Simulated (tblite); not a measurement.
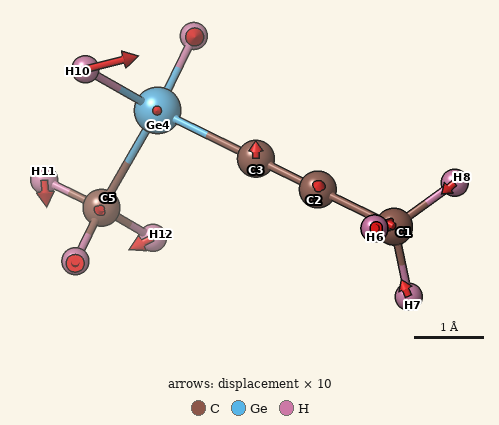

A relaxation of C4H8Ge. The starting structure is drawn; red arrows show the displacements, 10 times their true length. The two geometries are superimposed by the best rigid fit.

Style: ball-and-stick. Shown from a free direction.

Method: GFN2-xTB geometry optimisation, gas phase in tblite 0.8.0. 

What did the optimiser do to the structure, and how much energy did it gain?

Answer. The energy falls by 12.4 kJ/mol in 22 geometry steps. The largest move after the best rigid fit is that of an H atom, 0.083 Å. By element the largest moves are H 0.083 Å, C 0.028 Å, Ge 0.012 Å. Among the contacts that change: Ge–H 1.561 → 1.503 Å, Ge–H 1.538 → 1.503 Å, C–C 1.478 → 1.447 Å, C–Ge 1.941 → 1.964 Å. Bond angles that change, for instance: C–Ge–H 108.9° → 111.6°, H–Ge–H 110.0° → 107.7°.

Run time: the GFN2-xTB geometry optimisation behind this (13 atoms in its input) took 0.32 s on one thread of Intel Xeon at 2.5 GHz, with a peak memory of 0.18 GiB. The host was shared with other jobs.
